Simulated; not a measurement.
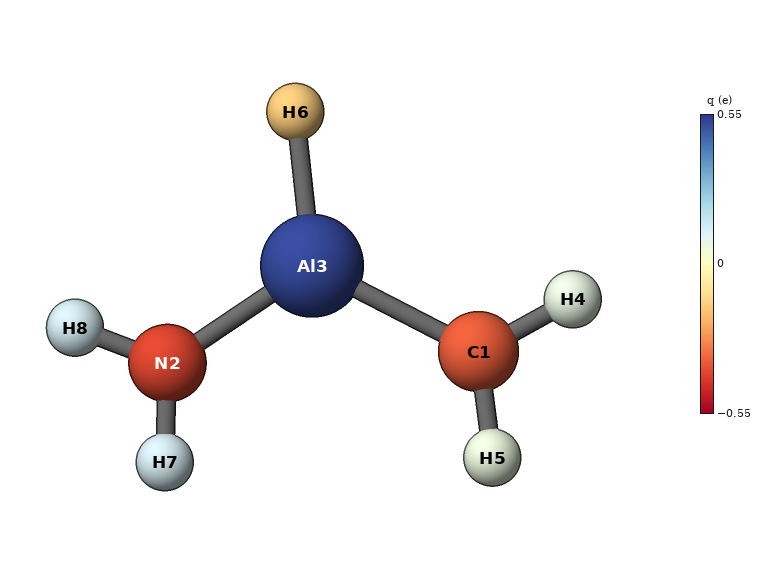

Atoms are coloured by their Mulliken charges. The species is neutral and a spin doublet. The geometry was computed by an optimisation with PBE-D4/def2-SVP. No frequency run is at hand to confirm it as a minimum. Method: UKS PBE-D4/def2-SVP.

Which atom carries the highest charge (most positive or least negative)?

Al3 (0.51 e).

And the lowest?

N2 (−0.39 e).

Give the Mulliken charges atom by atom.

| atom | value (e) |
| --- | --- |
| C1 | −0.35 |
| N2 | −0.39 |
| Al3 | 0.51 |
| H4 | 0.07 |
| H5 | 0.06 |
| H6 | −0.15 |
| H7 | 0.12 |
| H8 | 0.13 |

Mulliken values depend strongly on the basis set and can even reverse the polarity of a bond.

Cost: the run behind this (8 atoms in its input) took 33 s (wall time) on 2 threads of Arm Neoverse V1. The host was shared with other jobs. The program was a development build.
